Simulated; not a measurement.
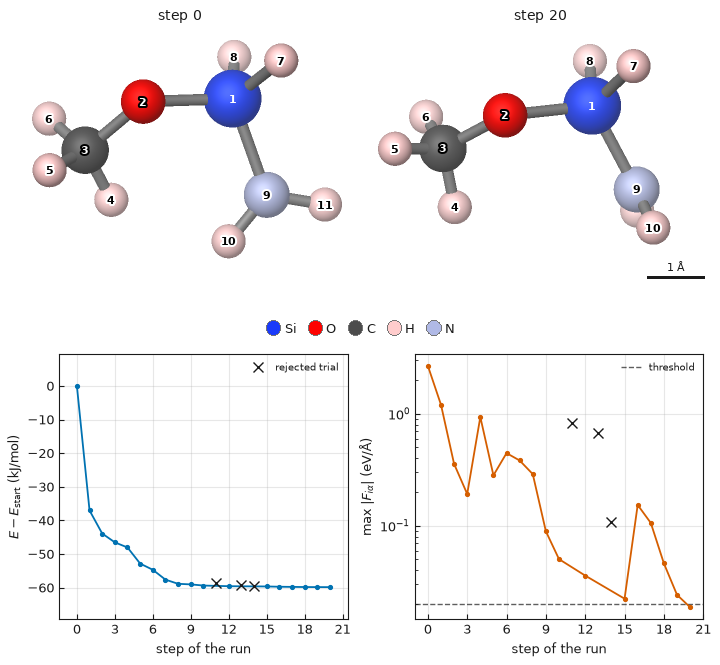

First and last geometry of a relaxation of CH₇NOSi, with the history of the run. The picture is a ball-and-stick view, seen face on.

The run prepares the start of a later molecular dynamics calculation, from a guessed geometry.

These are results of RHF/def2-SVP, not measurements. (no spin polarisation; force threshold 0.02 eV/Å; at most 40 steps)

**Read the history and describe the run.**

It converged. After 17 accepted moves (20 points after the start) the energy has fallen by 59.8 kJ/mol. Largest force component: 2.7 eV/Å at the start, 0.019 eV/Å at the end. The line search rejected the trial steps at points 11, 13, 14 of the run, counted from 0. The largest move after the best rigid fit is that of H10, 1.30 Å. Largest moves by element: H 1.30 Å, O 0.26 Å, N 0.20 Å, Si 0.16 Å, C 0.06 Å. Some distances before and after: Si1–N9 1.819 → 1.714 Å, N9–H10 1.060 → 1.001 Å, O2–C3 1.420 → 1.390 Å, Si1–O2 1.680 → 1.651 Å. Among the angles between lasting bonds that change: H10–N9–H11 120.0° → 112.1°, O2–Si1–N9 109.5° → 114.8°, O2–Si1–H7 109.5° → 104.3°. Among other motions, groups turn about Si1–N9 by about 85°, O2–C3 by about 35°.

Limits of the set-up: Hartree-Fock leaves out electron correlation.

Run time: the run behind this (11 atoms in its input) took 49 s of wall time on one thread of Arm Neoverse V1, with a peak memory of 0.17 GiB. Launch command: `dft run input.yaml --threads 1 --pin off --max-ram 2048MiB --backend cpu --events-out ev --progress --plain --runs-dir out`. The host was shared with other jobs. The program was a development build.
